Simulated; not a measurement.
Single-point calculation, with input and output: Cd$_{2}$Si$_{22}$O$_{48}$ (part 1 of 2)

The run: single-point calculation of Cd$_{2}$Si$_{22}$O$_{48}$ (defect cell, 72 atoms in the cell). Method and program: DFT, r2SCAN, PAW, plane waves.

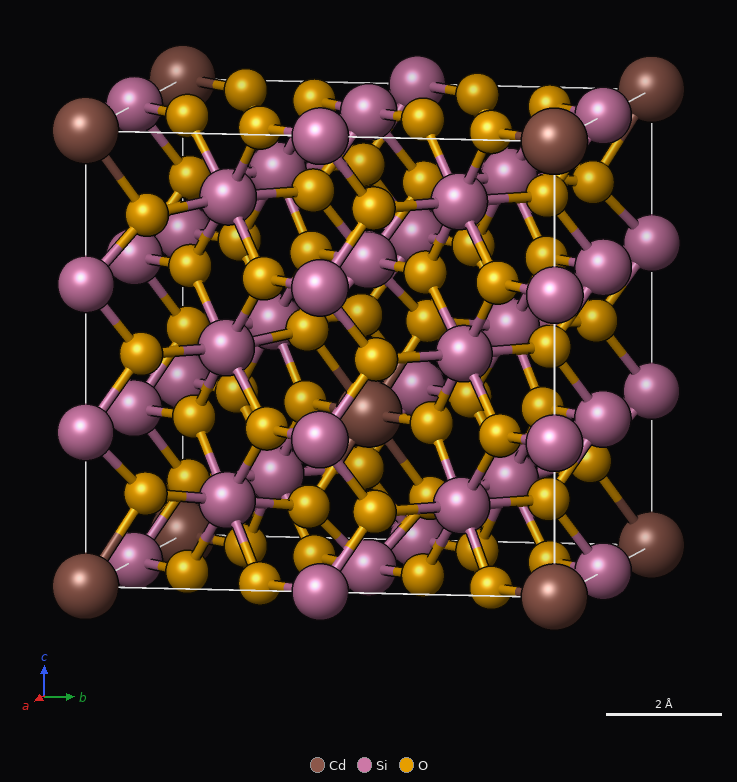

**Figure 1.** The structure as given in the input (ball-and-stick view of the cell of the calculation, seen slightly off an axis).

## Key numbers

```tsv
quantity	value
outcome	converged
electrons treated	416
free energy	−57947.2846 eV
Fermi energy	10.421 eV
largest force (length of the vector)	0.259 eV/Å
hardware	8 threads of Arm Neoverse-V2, 14 GiB of memory available, shared host
wall time	31 s (CPU time 3.8 min)
peak memory	2.5 GiB
```

## Remarks

The k-point mesh is coarse for a cell of this size, so the results may not be converged.

## The input
```yaml
crystal:
  lattice:
    - [8.388693, 0.000000, 0.000000]
    - [0.000000, 8.388693, 0.000000]
    - [0.000000, 0.000000, 8.035643]
  atoms:
    - { symbol: Cd, position: [0.999381, 0.999606, 0.000640] }
    - { symbol: Cd, position: [0.500292, 0.500510, 0.333689] }
    - { symbol: Si, position: [0.999613, 0.999753, 0.338286] }
    - { symbol: Si, position: [0.000832, 0.000862, 0.663315] }
    - { symbol: Si, position: [0.000322, 0.500560, 0.000050] }
    - { symbol: Si, position: [0.999316, 0.499554, 0.334273] }
    - { symbol: Si, position: [0.000107, 0.499817, 0.667168] }
    - { symbol: Si, position: [0.500489, 0.000384, 0.000064] }
    - { symbol: Si, position: [0.499509, 0.999406, 0.334266] }
    - { symbol: Si, position: [0.499777, 0.000143, 0.667163] }
    - { symbol: Si, position: [0.500162, 0.500284, 0.996048] }
    - { symbol: Si, position: [0.499025, 0.499050, 0.671013] }
    - { symbol: Si, position: [0.249914, 0.249978, 0.167156] }
    - { symbol: Si, position: [0.244001, 0.244047, 0.500179] }
    - { symbol: Si, position: [0.255848, 0.255882, 0.834134] }
    - { symbol: Si, position: [0.249864, 0.749996, 0.167120] }
    - { symbol: Si, position: [0.248210, 0.751815, 0.501850] }
    - { symbol: Si, position: [0.251579, 0.748219, 0.832416] }
    - { symbol: Si, position: [0.749891, 0.250021, 0.167210] }
    - { symbol: Si, position: [0.751685, 0.248319, 0.501908] }
    - { symbol: Si, position: [0.748094, 0.251687, 0.832484] }
    - { symbol: Si, position: [0.749908, 0.749988, 0.167171] }
    - { symbol: Si, position: [0.756112, 0.756199, 0.501087] }
    - { symbol: Si, position: [0.743695, 0.743774, 0.833263] }
    - { symbol: O, position: [0.169916, 0.169822, 0.998305] }
    - { symbol: O, position: [0.145786, 0.145873, 0.333420] }
    - { symbol: O, position: [0.153647, 0.153713, 0.668044] }
    - { symbol: O, position: [0.146157, 0.658893, 0.997002] }
    - { symbol: O, position: [0.158277, 0.646427, 0.336112] }
    - { symbol: O, position: [0.151238, 0.651717, 0.667046] }
    - { symbol: O, position: [0.658832, 0.146283, 0.997084] }
    - { symbol: O, position: [0.646338, 0.158391, 0.336175] }
    - { symbol: O, position: [0.651673, 0.151261, 0.667090] }
    - { symbol: O, position: [0.646288, 0.646370, 0.999389] }
    - { symbol: O, position: [0.670254, 0.670087, 0.336713] }
    - { symbol: O, position: [0.652878, 0.652985, 0.664822] }
    - { symbol: O, position: [0.353995, 0.354125, 0.000874] }
    - { symbol: O, position: [0.330060, 0.329971, 0.336023] }
    - { symbol: O, position: [0.346200, 0.346237, 0.666279] }
    - { symbol: O, position: [0.341507, 0.853586, 0.998167] }
    - { symbol: O, position: [0.353596, 0.841087, 0.337239] }
    - { symbol: O, position: [0.348637, 0.848231, 0.667236] }
    - { symbol: O, position: [0.853442, 0.341625, 0.998243] }
    - { symbol: O, position: [0.840986, 0.353747, 0.337281] }
    - { symbol: O, position: [0.848199, 0.348646, 0.667297] }
    - { symbol: O, position: [0.829779, 0.829647, 0.997624] }
    - { symbol: O, position: [0.853481, 0.853667, 0.334979] }
    - { symbol: O, position: [0.846922, 0.847021, 0.669517] }
    - { symbol: O, position: [0.095875, 0.404009, 0.167166] }
    - { symbol: O, position: [0.093513, 0.400351, 0.501564] }
    - { symbol: O, position: [0.099551, 0.406381, 0.832755] }
    - { symbol: O, position: [0.104658, 0.890488, 0.194027] }
    - { symbol: O, position: [0.097920, 0.902375, 0.501888] }
    - { symbol: O, position: [0.109191, 0.897447, 0.806664] }
    - { symbol: O, position: [0.609330, 0.395139, 0.140308] }
    - { symbol: O, position: [0.602508, 0.390763, 0.527668] }
    - { symbol: O, position: [0.597525, 0.401966, 0.832453] }
    - { symbol: O, position: [0.596205, 0.903692, 0.167163] }
    - { symbol: O, position: [0.599740, 0.906621, 0.501990] }
    - { symbol: O, position: [0.593261, 0.900148, 0.832346] }
    - { symbol: O, position: [0.403980, 0.095927, 0.167161] }
    - { symbol: O, position: [0.400270, 0.093529, 0.501574] }
    - { symbol: O, position: [0.406378, 0.099638, 0.832754] }
    - { symbol: O, position: [0.395068, 0.609607, 0.140181] }
    - { symbol: O, position: [0.390602, 0.602506, 0.527615] }
    - { symbol: O, position: [0.401877, 0.597593, 0.832362] }
    - { symbol: O, position: [0.890319, 0.104874, 0.194151] }
    - { symbol: O, position: [0.902317, 0.098038, 0.501957] }
    - { symbol: O, position: [0.897392, 0.109306, 0.806712] }
    - { symbol: O, position: [0.903658, 0.596233, 0.167160] }
    - { symbol: O, position: [0.906652, 0.599858, 0.502027] }
    - { symbol: O, position: [0.900059, 0.593259, 0.832305] }
  symmetry: { detect: false }
kpoints:
  mp_grid: { grid: [1, 1, 1], shift: [0.25, 0.25, 0.25] }
hamiltonian:
  xc: r2scan
scf:
  occupations: { method: fermi_dirac, width: 0.01 }
output:
  forces: true
  eigenvalues: true
  populations: true
  eigenstates: { kpoints: [[0.25, 0.25, 0.25]], e_range: [-6.0, 6.0], localisation: true }
```

Run as:
```bash
dft run in.yaml --threads 8 --pin off --max-ram 13300MiB --runs-dir r --events-out ev --progress --plain
```

## Log
```
Pseudopotentials: kind: paw
Functional definition: r2SCAN
  parameter k0 = 0.174
  parameter k1 = 0.065
  parameter a1 = 4.9479
  exchange = r2scan_x(k0 = k0, k1 = k1, a1 = a1)
  correlation = r2scan_c
Crystal: 72 atoms, lattice volume = 565.470 Å³
Basis set: ecut = 500 eV, 14353 PW (Γ), exchange–correlation on 256×256×240 points (64 copies of the dense FFT grid, shifted against one another)
Bands: 280, of which v1, the nominal top of the filled ones, is band 208 counted from 1 (207 counted from 0)
Symmetry: 1 space group operations
k-points: 1
Non-local potential: Cd, projectors of the file, l = 0: 3, l = 1: 2, l = 2: 2, l = 3: 1
Non-local potential: Si, projectors of the file, l = 0: 2, l = 1: 2, l = 2: 2
Non-local potential: O, projectors of the file, l = 0: 2, l = 1: 2, l = 2: 1
PAW form: soft (Blöchl's): semilocal exchange-correlation on the pseudo side does not see the compensation charge
PAW frozen core: Cd, regenerated for the run's functional (the file was generated under x = pbe(κ = 0.804, μ = 0.2195149727645171), c = pbe(β = 0.06672455060314922))
PAW frozen core: Si, regenerated for the run's functional (the file was generated under x = pbe(κ = 0.804, μ = 0.2195149727645171), c = pbe(β = 0.06672455060314922))
PAW frozen core: O, regenerated for the run's functional (the file was generated under x = pbe(κ = 0.804, μ = 0.2195149727645171), c = pbe(β = 0.06672455060314922))
PAW one-centre angular grid: Cd, 590 points (default); XC on 160 Gauss nodes
PAW one-centre angular grid: Si, 302 points (default); XC on 160 Gauss nodes
PAW one-centre angular grid: O, 302 points (default); XC on 160 Gauss nodes
Initial density: superposition of atomic densities (neutral atoms: chi_scale 0, normalization atom), corrected by the library's trained network
Initial wavefunctions: pseudopotential atomic-orbital guess
Functional: x = r2scan, c = r2scan; τ floored in thin density (d = 2e-4 eV/Å³)
SCF iter   1: F=—  HF=-57944.483355 eV  |F-HF|=—  |Δ(HF+E_count)|=         —  Δρ=2.64e-2  dr2=3.90e0  dr2_τ=6.48e0  ethr=1.77e-3  ⟨swp⟩=6.0  Hψ=1263  notcnv=0  defer=51
preconditioner: auto → Resta (q_TF=auto, 2.592 Å⁻¹)  ε∞=3.5  [insulator: Δε(μ)=0.336 eV  Ē_g=19.893 eV  σ=0.010 eV  W_gap=1.00  n_scr=170 (ndim 8)  ℏωp=31.2 eV  f_vac=0.000  D(μ)=0.00/eV (n_scr^D=0)  ε∞_Penn≈3.5]
SCF iter   2: F=—  HF=-57947.435021 eV  |F-HF|=—  |Δ(HF+E_count)|=    2.95e0  Δρ=1.58e-2  dr2=1.19e0  dr2_τ=1.73e-1  ethr=9.38e-4  ⟨swp⟩=3.0  Hψ=490  notcnv=0  defer=63
SCF iter   3: F=—  HF=-57947.313988 eV  |F-HF|=—  |Δ(HF+E_count)|=   1.21e-1  Δρ=7.74e-3  dr2=2.50e-1  dr2_τ=1.49e-2  ethr=2.85e-4  ⟨swp⟩=3.0  Hψ=348  notcnv=0  defer=63
SCF iter   4: F=—  HF=-57947.299717 eV  |F-HF|=—  |Δ(HF+E_count)|=   1.43e-2  Δρ=5.08e-3  dr2=1.39e-1  dr2_τ=1.44e-2  ethr=6.01e-5  ⟨swp⟩=3.0  Hψ=533  notcnv=0  defer=63
SCF iter   5: F=—  HF=-57947.290423 eV  |F-HF|=—  |Δ(HF+E_count)|=   9.29e-3  Δρ=4.30e-3  dr2=9.47e-2  dr2_τ=8.03e-3  ethr=3.34e-5  ⟨swp⟩=3.0  Hψ=406  notcnv=0  defer=63
SCF iter   6: F=—  HF=-57947.285593 eV  |F-HF|=—  |Δ(HF+E_count)|=   4.83e-3  Δρ=2.52e-3  dr2=3.12e-2  dr2_τ=3.71e-3  ethr=2.28e-5  ⟨swp⟩=3.0  Hψ=226  notcnv=0  defer=63
SCF iter   7: F=—  HF=-57947.283906 eV  |F-HF|=—  |Δ(HF+E_count)|=   1.69e-3  Δρ=9.17e-4  dr2=3.67e-3  dr2_τ=1.50e-4  ethr=7.50e-6  ⟨swp⟩=2.0  Hψ=218  notcnv=0  defer=63
SCF iter   8: F=—  HF=-57947.283847 eV  |F-HF|=—  |Δ(HF+E_count)|=   5.87e-5  Δρ=4.83e-4  dr2=1.31e-3  dr2_τ=1.03e-4  ethr=8.82e-7  ⟨swp⟩=1.0  Hψ=217  notcnv=0  defer=63
SCF iter   9: F=—  HF=-57947.283814 eV  |F-HF|=—  |Δ(HF+E_count)|=   3.25e-5  Δρ=1.94e-4  dr2=1.85e-4  dr2_τ=2.37e-5  ethr=3.15e-7  ⟨swp⟩=1.0  Hψ=217  notcnv=0  defer=63
SCF iter  10: F=—  HF=-57947.283780 eV  |F-HF|=—  |Δ(HF+E_count)|=   3.43e-5  Δρ=9.14e-5  dr2=3.04e-5  dr2_τ=3.39e-6  ethr=4.45e-8  ⟨swp⟩=2.0  Hψ=250  notcnv=0  defer=63
SCF iter  11: F=—  HF=-57947.284597 eV  |F-HF|=—  |Δ(HF+E_count)|=   8.17e-4  Δρ=3.69e-5  dr2=4.78e-6  dr2_τ=6.85e-7  ethr=7.31e-9  ⟨swp⟩=1.0  Hψ=280  notcnv=0  defer=63
SCF iter  12: F=—  HF=-57947.284597 eV  |F-HF|=—  |Δ(HF+E_count)|=   6.43e-7  Δρ=1.92e-5  dr2=2.60e-6  dr2_τ=1.53e-7  ethr=1.15e-9  ⟨swp⟩=2.0  Hψ=246  notcnv=0  defer=63
SCF iter  13: F=—  HF=-57947.284598 eV  |F-HF|=—  |Δ(HF+E_count)|=   4.36e-7  Δρ=2.77e-5  dr2=8.40e-6  dr2_τ=2.97e-7  ethr=6.25e-10  ⟨swp⟩=2.0  Hψ=320  notcnv=0  defer=63  recentre
SCF iter  14: F=—  HF=-57947.284598 eV  |F-HF|=—  |Δ(HF+E_count)|=   3.53e-7  Δρ=1.15e-5  dr2=1.01e-6  dr2_τ=2.86e-8  ethr=6.25e-10  ⟨swp⟩=1.0  Hψ=217  notcnv=0  defer=63
SCF iter  15: F=-57947.284598 eV  HF=-57947.284598 eV  |F-HF|=4.00e-8  |Δ(HF+E_count)|=   2.16e-8  Δρ=3.82e-6  dr2=8.77e-8  dr2_τ=5.79e-9  ethr=2.40e-11  ⟨swp⟩=21.0  Hψ=1815  notcnv=0
SCF 1 converged in 15 iterations: F = -57947.284598 eV  dr2 = 8.77e-8
  greatest PAW one-centre occupation: 1.002 electrons in one spin orbital (limit 2), on the Cd atom at site 0 (counted from 0), in its partial waves of l = 1
```

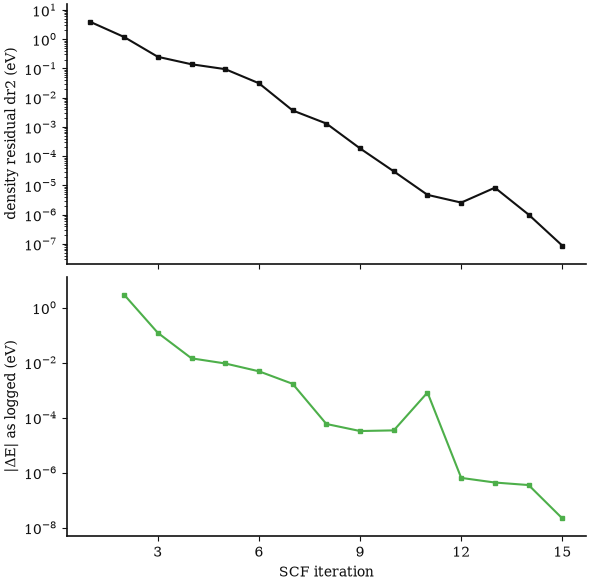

**Figure 2.** Convergence of the self-consistent field: density residual dr2 and size of the energy change against the SCF iteration. The residual comes down, with one marked jump up, by a factor of about 3, at step 13.
